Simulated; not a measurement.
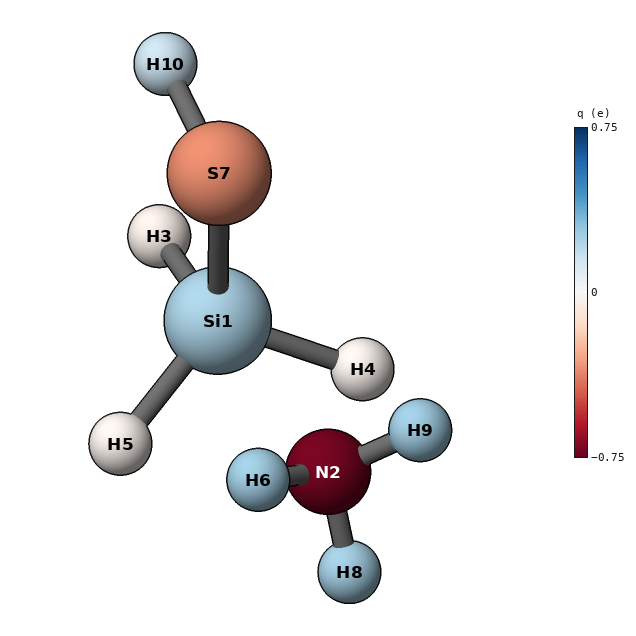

Atoms are coloured by their Mulliken charges. The computed structure is the end point of a PBE0-D4/def2-TZVP optimisation. Properties computed with RKS PBE0-D4/def2-TZVP.

**Which atom carries the highest charge (most positive or least negative)?**

H6, H9 (0.26 e).

**And the lowest?**

N2 (−0.71 e).

List the Mulliken charges.

```json
{"atom": "Si1", "value (e)": "0.24"}
{"atom": "N2", "value (e)": "−0.71"}
{"atom": "H3", "value (e)": "−0.04"}
{"atom": "H4", "value (e)": "−0.03"}
{"atom": "H5", "value (e)": "−0.03"}
{"atom": "H6", "value (e)": "0.26"}
{"atom": "S7", "value (e)": "−0.35"}
{"atom": "H8", "value (e)": "0.25"}
{"atom": "H9", "value (e)": "0.26"}
{"atom": "H10", "value (e)": "0.16"}
```

Mulliken values depend strongly on the basis set and can even reverse the polarity of a bond.

The PBE0-D4/def2-TZVP run behind this (10 atoms in its input) took 51 s of wall time on 4 threads of Arm Neoverse V1. The command was `dft run in.yaml --threads 4 --pin off --events-out ev --progress --plain --max-ram 9574MiB`. The host was shared, and the program was a development build.
